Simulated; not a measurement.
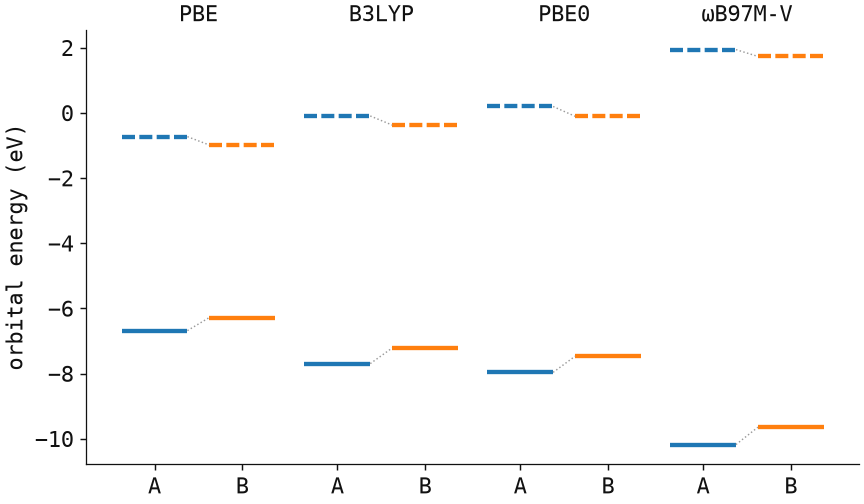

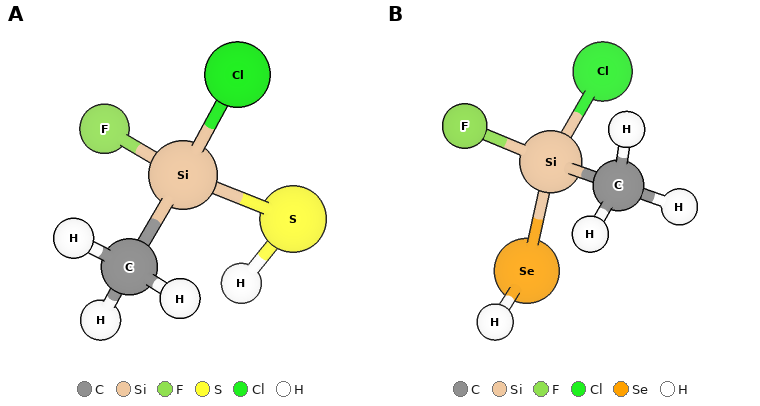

One change: A, CH₄ClFSSi (SMILES C[Si@](F)(S)Cl), becomes B, CH₄ClFSeSi (SMILES C[Si@@](F)(Cl)[SeH]). SH on Si is replaced by SeH. HOMO (solid) and LUMO (dashed) computed in def2-TZVPP at PBE0-D4/def2-TZVP geometries, both minima by their frequencies, gas phase. Empty levels above zero depend strongly on the basis.

Q: What does the change do to HOMO and LUMO?

A: PBE: the HOMO rises by 0.40 eV, the LUMO falls by 0.26 eV, and the separation goes from 5.95 to 5.29 eV. B3LYP: the HOMO rises by 0.48 eV, the LUMO falls by 0.28 eV, and the separation goes from 7.60 to 6.84 eV. PBE0: the HOMO rises by 0.49 eV, the LUMO falls by 0.30 eV, and the separation goes from 8.16 to 7.36 eV. ωB97M-V: the HOMO rises by 0.53 eV, the LUMO falls by 0.21 eV, and the separation goes from 12.12 to 11.38 eV.

Q: Do the functionals agree on the effect?

A: They agree on the direction for both levels; the HOMO shift lies between 0.40 and 0.53 eV and the LUMO shift between −0.30 and −0.21 eV, while the separations themselves differ by up to 6.2 eV between functionals.
